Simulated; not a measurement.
Geometry relaxation of CBrF$_{3}$

System: CBrF$_{3}$, SMILES FC(F)(F)Br.
Method: MP2/6-31G*, RHF.

The geometry comes from this level: PBE0-D4/def2-TZVP. Figures and captions count atoms from 1; the log counts them from 0 in places.

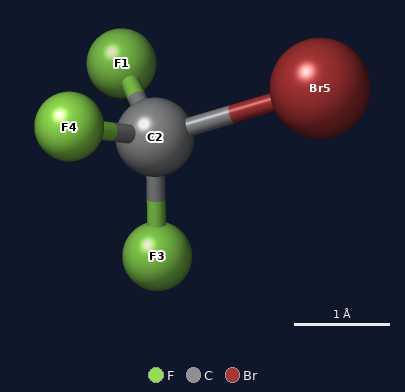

**Figure 1.** The input geometry (ball-and-stick view, seen at a tilt; atoms are numbered from 1 in the order of the input). Bond lengths as drawn: Br–C 1.93 Å and C–F 1.32 Å.

**Summary**

```tsv
quantity	value
outcome	converged
total energy	−2909.183080 hartree
SCF energy	−2908.279416 hartree
MP2 energy	−2909.183080 hartree
correlation energy	−0.903664 hartree
basis functions	95
largest force	0.000 eV/Å
SCF solution under orbital rotations	stable
HOMO of the SCF reference	−12.40 eV
LUMO of the SCF reference	3.07 eV
hardware	1 thread of Arm Neoverse V2, 24 GiB of memory available, shared host
wall time	30 s
peak memory	0.21 GiB
```

**Input file**
```yaml
crystal:
  periodic: [false, false, false]
  atoms:
    - {symbol: F, position_ang: [0.037000, 0.053990, 1.362470]}
    - {symbol: C, position_ang: [0.040800, -0.093400, 0.049910]}
    - {symbol: F, position_ang: [-0.703820, -1.138350, -0.263400]}
    - {symbol: F, position_ang: [1.279480, -0.318030, -0.349770]}
    - {symbol: Br, position_ang: [-0.653460, 1.495800, -0.799190]}
basis:
  gaussian:
    orbitals: "6-31G*"
correlation:
  method: mp2
relax:
  f_tol: 0.002
output: {orbitals: {seedname: orbitals}}
```

Command:
```bash
dft run molecule.yaml --threads 1 --pin off --max-ram 3480MiB --events-out events.jsonl --progress --plain --runs-dir runs
```

**Log**
```
The last accepted step is kept in runs//last_step.txt (removed where the run ends without a failure and the disk answers)
Functional definition: HF
  name "HF"
  exchange = exact_x
  correlation = 0
these checks for a lower state are left out or cut short: cluster_reference
920 factors; integrals over basis functions are off by at most 1.6e-4 eV
mean field evaluation 1: about -79134.0917 eV, gradient 4.6e1 eV
mean field evaluation 2: about -79134.1517 eV, gradient 4.6e1 eV
mean field evaluation 4: about -79138.3309 eV, gradient 2.7e0 eV
mean field evaluation 8: about -79138.3690 eV, gradient 2.1e-4 eV
mean field -79138.36898061 eV, -2908.2814181244 hartree, gradient 1.6e-6 eV, S^2 0.000000; 0 other end points of the search recorded, 0 dependent functions left out
13 core orbitals not correlated: weight in the atoms' cores, before any rotation towards them, 1.000 or more for the frozen orbitals, at most 0.000 for the correlated occupied ones
reference -79138.36898061 eV, -2908.2814181244 hartree; 21, 21 occupied and 61, 61 virtual orbitals, 920 factors
second order -24.51940557 eV of doubles, -0.00000000 eV of singles
the calculation of the forces begins
relax step   1: F+E_penalty+E_count = -79162.88838618 eV  Δ(F+E_penalty+E_count) = +0.000e0 eV  max|allowed force component| = 7.524e-1 eV/Å  Δτ_max = 0.0000 Å  (45 SCF iters, accepted)
these checks for a lower state are left out or cut short: starts, cluster_reference, orbital_swaps, neighbouring_geometries, increment
920 factors; integrals over basis functions are off by at most 1.6e-4 eV
mean field evaluation 16: about -79138.3376 eV, gradient 3.9e-1 eV
mean field -79138.33783873 eV, -2908.2802736814 hartree, gradient 3.3e-6 eV, S^2 0.000000; 0 other end points of the search recorded, 0 dependent functions left out
13 core orbitals not correlated: weight in the atoms' cores, before any rotation towards them, 1.000 or more for the frozen orbitals, at most 0.000 for the correlated occupied ones
reference -79138.33783873 eV, -2908.2802736814 hartree; 21, 21 occupied and 61, 61 virtual orbitals, 920 factors
second order -24.56405074 eV of doubles, -0.00000000 eV of singles
the calculation of the forces begins
relax step   2: F+E_penalty+E_count = -79162.90188947 eV  Δ(F+E_penalty+E_count) = -1.350e-2 eV  max|allowed force component| = 2.796e-1 eV/Å  Δτ_max = 0.0087 Å  (43 SCF iters, accepted)
these checks for a lower state are left out or cut short: starts, cluster_reference, orbital_swaps, neighbouring_geometries, increment
920 factors; integrals over basis functions are off by at most 1.6e-4 eV
mean field -79138.31202903 eV, -2908.2793251923 hartree, gradient 3.2e-6 eV, S^2 0.000000; 0 other end points of the search recorded, 0 dependent functions left out
13 core orbitals not correlated: weight in the atoms' cores, before any rotation towards them, 1.000 or more for the frozen orbitals, at most 0.000 for the correlated occupied ones
reference -79138.31202903 eV, -2908.2793251923 hartree; 21, 21 occupied and 61, 61 virtual orbitals, 920 factors
second order -24.59148785 eV of doubles, -0.00000000 eV of singles
the calculation of the forces begins
relax step   3: F+E_penalty+E_count = -79162.90351688 eV  Δ(F+E_penalty+E_count) = -1.627e-3 eV  max|allowed force component| = 2.182e-1 eV/Å  Δτ_max = 0.0093 Å  (42 SCF iters, accepted)
these checks for a lower state are left out or cut short: starts, cluster_reference, orbital_swaps, neighbouring_geometries, increment
920 factors; integrals over basis functions are off by at most 1.6e-4 eV
mean field evaluation 32: about -79138.2243 eV, gradient 7.3e-1 eV
mean field -79138.31493059 eV, -2908.2794318226 hartree, gradient 3.6e-6 eV, S^2 0.000000; 0 other end points of the search recorded, 0 dependent functions left out
13 core orbitals not correlated: weight in the atoms' cores, before any rotation towards them, 1.000 or more for the frozen orbitals, at most 0.000 for the correlated occupied ones
reference -79138.31493059 eV, -2908.2794318226 hartree; 21, 21 occupied and 61, 61 virtual orbitals, 920 factors
second order -24.58950058 eV of doubles, -0.00000000 eV of singles
the calculation of the forces begins
relax step   4: F+E_penalty+E_count = -79162.90443117 eV  Δ(F+E_penalty+E_count) = -9.143e-4 eV  max|allowed force component| = 1.917e-2 eV/Å  Δτ_max = 0.0053 Å  (33 SCF iters, accepted)
these checks for a lower state are left out or cut short: starts, cluster_reference, orbital_swaps, neighbouring_geometries, increment
920 factors; integrals over basis functions are off by at most 1.6e-4 eV
mean field -79138.31429016 eV, -2908.2794082873 hartree, gradient 1.4e-6 eV, S^2 0.000000; 0 other end points of the search recorded, 0 dependent functions left out
13 core orbitals not correlated: weight in the atoms' cores, before any rotation towards them, 1.000 or more for the frozen orbitals, at most 0.000 for the correlated occupied ones
reference -79138.31429016 eV, -2908.2794082873 hartree; 21, 21 occupied and 61, 61 virtual orbitals, 920 factors
second order -24.59014912 eV of doubles, -0.00000000 eV of singles
the calculation of the forces begins
relax step   5: F+E_penalty+E_count = -79162.90443928 eV  Δ(F+E_penalty+E_count) = -8.112e-6 eV  max|allowed force component| = 1.387e-2 eV/Å  Δτ_max = 0.0018 Å  (34 SCF iters, accepted)
these checks for a lower state are left out or cut short: starts, cluster_reference, orbital_swaps, neighbouring_geometries, increment
920 factors; integrals over basis functions are off by at most 1.6e-4 eV
mean field -79138.31450181 eV, -2908.2794160654 hartree, gradient 1.5e-6 eV, S^2 0.000000; 0 other end points of the search recorded, 0 dependent functions left out
13 core orbitals not correlated: weight in the atoms' cores, before any rotation towards them, 1.000 or more for the frozen orbitals, at most 0.000 for the correlated occupied ones
reference -79138.31450181 eV, -2908.2794160654 hartree; 21, 21 occupied and 61, 61 virtual orbitals, 920 factors
second order -24.58994523 eV of doubles, -0.00000000 eV of singles
the calculation of the forces begins
relax step   6: F+E_penalty+E_count = -79162.90444704 eV  Δ(F+E_penalty+E_count) = -7.758e-6 eV  max|allowed force component| = 4.338e-5 eV/Å  Δτ_max = 0.0007 Å  (33 SCF iters, accepted)
these checks for a lower state are left out or cut short: cluster_reference
920 factors; integrals over basis functions are off by at most 1.6e-4 eV
mean field evaluation 64: about -79138.3143 eV, gradient 2.0e-1 eV
```

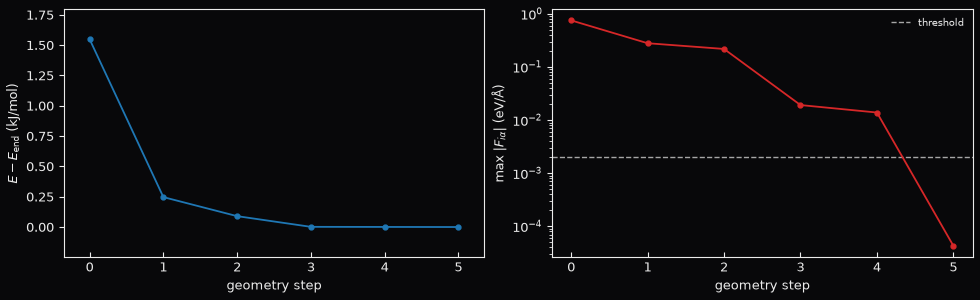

**Figure 2.** Progress of the relaxation, step by step (the first geometry is step 0 here and step 1 in the log). Over 5 geometry steps the energy falls by 1.55 kJ/mol. The largest force component goes from 0.75 to under 0.0001 eV/Å. The largest moves after the best rigid fit, 0.013 Å, are those of F1, F3 and F4. By element the largest moves are F 0.013 Å, C 0.004 Å, Br 0.001 Å. Among the contacts that change: C2–F3 1.321 → 1.335 Å. (Atoms are counted from 1 in the order of the input.)

```
mean field -79138.31450181 eV, -2908.2794160654 hartree, gradient 1.5e-6 eV, S^2 0.000000; 1 other end points of the search recorded, 0 dependent functions left out
13 core orbitals not correlated: weight in the atoms' cores, before any rotation towards them, 1.000 or more for the frozen orbitals, at most 0.000 for the correlated occupied ones
reference -79138.31450181 eV, -2908.2794160654 hartree; 21, 21 occupied and 61, 61 virtual orbitals, 920 factors
second order -24.58994523 eV of doubles, -0.00000000 eV of singles
the calculation of the forces begins
Total energy: -79162.90444704 eV, -2909.1830798848 hartree
Atom 0 at     0.035858     0.058083     1.375112 Å, force    -0.000003     0.000005    -0.000013 eV/Å
Atom 1 at     0.039348    -0.090067     0.048127 Å, force     0.000020    -0.000043     0.000024 eV/Å
Atom 2 at    -0.712868    -1.146962    -0.268088 Å, force     0.000003     0.000014    -0.000001 eV/Å
Atom 3 at     1.291597    -0.317908    -0.355373 Å, force    -0.000012     0.000008    -0.000001 eV/Å
Atom 4 at    -0.653935     1.496864    -0.799758 Å, force    -0.000007     0.000016    -0.000009 eV/Å
Dipole moment:    -0.020269     0.046396    -0.024789 e Å
Checks for a lower state left out: cluster_reference
```

**Trajectory as extended XYZ (Å, eV, eV/Å), 6 frames, from step=1 to step=6**
```
5
Properties=species:S:1:pos:R:3:forces:R:3 step=1 energy=-79162.88839
F     0.0370    0.0540    1.3625   -0.0239   0.1369   0.7524
C     0.0408   -0.0934    0.0499   -0.1955   0.4475  -0.2390
F    -0.7038   -1.1383   -0.2634   -0.4637  -0.5706  -0.2123
F     1.2795   -0.3180   -0.3498    0.7138  -0.0839  -0.2636
Br   -0.6535    1.4958   -0.7992   -0.0307   0.0701  -0.0374
5
Properties=species:S:1:pos:R:3:forces:R:3 step=2 energy=-79162.90189
F     0.0362    0.0569    1.3707   -0.0011   0.0322   0.2796
C     0.0408   -0.0933    0.0499   -0.1134   0.2593  -0.1385
F    -0.7098   -1.1438   -0.2666   -0.1593  -0.2223  -0.0672
F     1.2873   -0.3178   -0.3535    0.2641  -0.0472  -0.0857
Br   -0.6545    1.4980   -0.8004    0.0097  -0.0221   0.0118
5
Properties=species:S:1:pos:R:3:forces:R:3 step=3 energy=-79162.90352
F     0.0367    0.0560    1.3748   -0.0279   0.0643  -0.0307
C     0.0374   -0.0856    0.0458    0.0954  -0.2182   0.1166
F    -0.7113   -1.1478   -0.2667   -0.0299   0.0611  -0.0350
F     1.2912   -0.3196   -0.3539   -0.0247   0.0633  -0.0352
Br   -0.6540    1.4970   -0.7999   -0.0128   0.0294  -0.0157
5
Properties=species:S:1:pos:R:3:forces:R:3 step=4 energy=-79162.90443
F     0.0357    0.0584    1.3751    0.0025  -0.0056   0.0030
C     0.0393   -0.0900    0.0481    0.0010  -0.0023   0.0013
F    -0.7131   -1.1467   -0.2683    0.0025  -0.0056   0.0030
F     1.2916   -0.3176   -0.3556    0.0024  -0.0056   0.0030
Br   -0.6536    1.4960   -0.7993   -0.0084   0.0192  -0.0102
5
Properties=species:S:1:pos:R:3:forces:R:3 step=5 energy=-79162.90444
F     0.0359    0.0579    1.3751   -0.0012   0.0028  -0.0006
C     0.0394   -0.0902    0.0482   -0.0029   0.0066  -0.0035
F    -0.7128   -1.1471   -0.2680   -0.0016   0.0020  -0.0016
F     1.2916   -0.3181   -0.3553   -0.0004   0.0025  -0.0017
Br   -0.6542    1.4975   -0.8001    0.0061  -0.0139   0.0074
5
Properties=species:S:1:pos:R:3:forces:R:3 step=6 energy=-79162.90445
F     0.0359    0.0581    1.3751    0.0000   0.0000   0.0000
C     0.0393   -0.0901    0.0481    0.0000   0.0000   0.0000
F    -0.7129   -1.1470   -0.2681    0.0000   0.0000   0.0000
F     1.2916   -0.3179   -0.3554    0.0000   0.0000   0.0000
Br   -0.6539    1.4969   -0.7998    0.0000   0.0000   0.0000
```

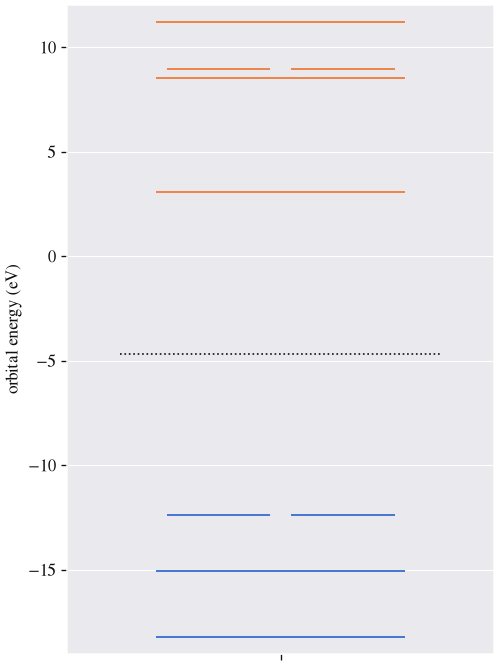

**Figure 3.** Orbital energies near the frontier (SCF reference); the dotted line parts filled from empty levels, and levels within 0.02 eV of each other stand side by side. Highest filled −12.40 eV, lowest empty 3.07 eV, 15.47 eV apart.
